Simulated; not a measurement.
**BFGeO (SMILES O=[B][Ge][F]): density, localisation and related maps**

Input file:

```
crystal:
  periodic: [false, false, false]
  atoms:
    - symbol: B
      position_ang: [0.947412, 0.514116, 0.480560]
    - symbol: F
      position_ang: [-1.116318, 0.745923, 2.457074]
    - symbol: Ge
      position_ang: [-0.517624, -0.643413, 1.563062]
    - symbol: O
      position_ang: [1.792699, 1.091096, -0.166554]
basis:
  gaussian: {orbitals: def2-TZVPD}
hamiltonian: {xc: {name: PBE0}}
output: {forces: true, orbitals: {seedname: orbitals}}
```

Launched as:

```sh
dft run input.yaml --threads 1 --pin off --max-ram 2610MiB --events-out events.jsonl --progress --plain --runs-dir runs
```

Geometry: r2SCAN-D4/def2-SVP.

Computed with an electronic-structure code, isolated molecule in a Gaussian basis; Kohn-Sham density functional theory, functional PBE0.

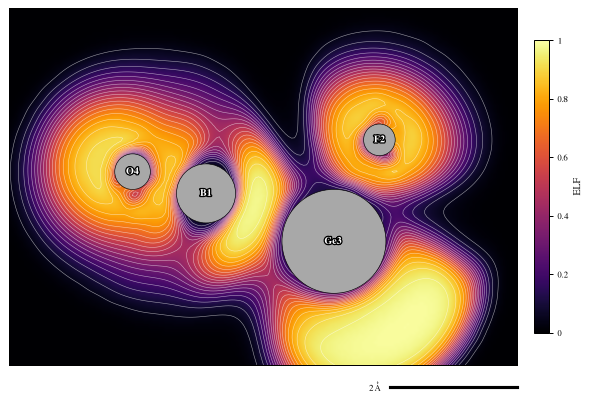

Figure 1. ELF on the molecular plane. Grey discs cover the atomic cores.

**What do the fields say about this system?**

The section cuts through B, F, Ge and O sites.
B–O (1.21 Å): the ELF peaks at about 0.85 between the atoms, as expected for a short, strongly polar bond.
Ge–F (1.76 Å): the ELF peaks at about 0.80 in the valence shell of F, 0.5 Å from its nucleus, and is about 0.20 at the midpoint.
Ge–B (2.16 Å): the ELF peaks at about 1 in the valence shell of B, 0.8 Å from its nucleus, and is about 0.85 at the midpoint.
The ELF also peaks beside O4 and F2, away from the bonds: lone-pair regions.

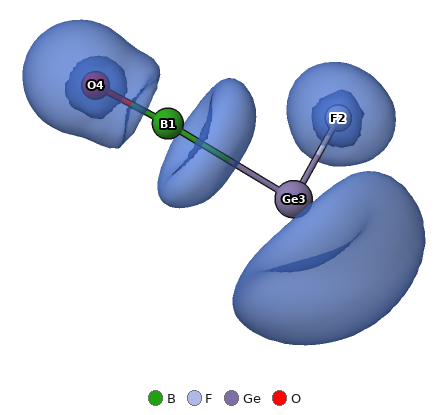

Figure 2. Isosurface of the electron localisation function at 0.75 (blue), seen at an oblique angle. Only the valence region is drawn (cores and ρ < 0.01 e/Å³ removed).

**What do the ELF domains correspond to?**

At this value the surface marks out one lobe of the valence shell of B pointing towards Ge (polar bonds), one region on O in which the atom's valence shell and bonds are merged, one lobe on Ge, pointing away from the bonds (lone pairs) and one region wrapped around F (its valence shell).

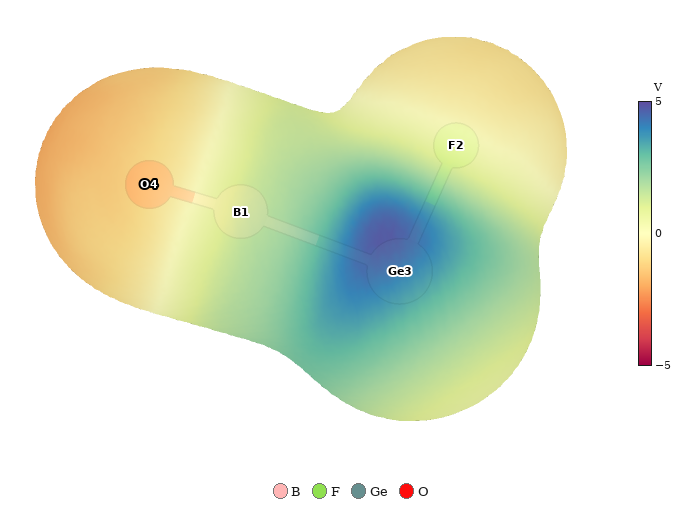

Figure 3. The molecular electrostatic potential painted on the density surface at 0.004 e/bohr³, seen across its widest extent; red is negative and blue positive.

**Where is the surface potential most negative and most positive?**

The most negative region (about −1.9 V) lies over O4, the most positive (about +4.7 V) over Ge3. O4 is a likely acceptor of a hydrogen bond.

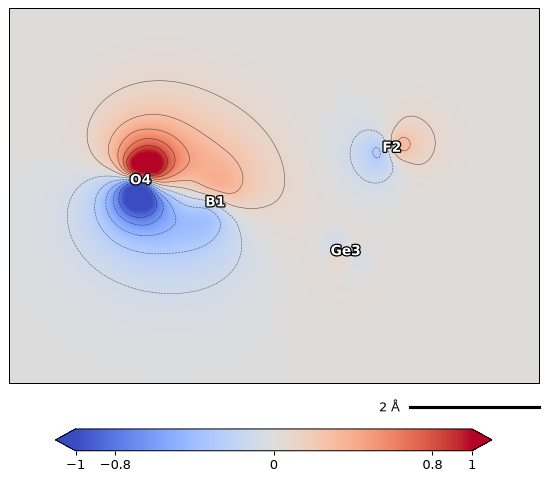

Figure 4. The HOMO−1 on the molecular plane (values in Å⁻³ᐟ²; the overall sign is arbitrary).

**What is the character of this orbital?**

It lies mainly on O4 (about 70 %) and B1 (about 25 %); it is symmetric in the molecular plane (an in-plane orbital: σ, lone-pair or in-plane π type). Its energy is −10.11 eV.

Timing: the run behind this (4 atoms in its input) took 14 s on one thread of AMD EPYC (Zen 3). The host was shared, so the time is rough. The program was a development build.
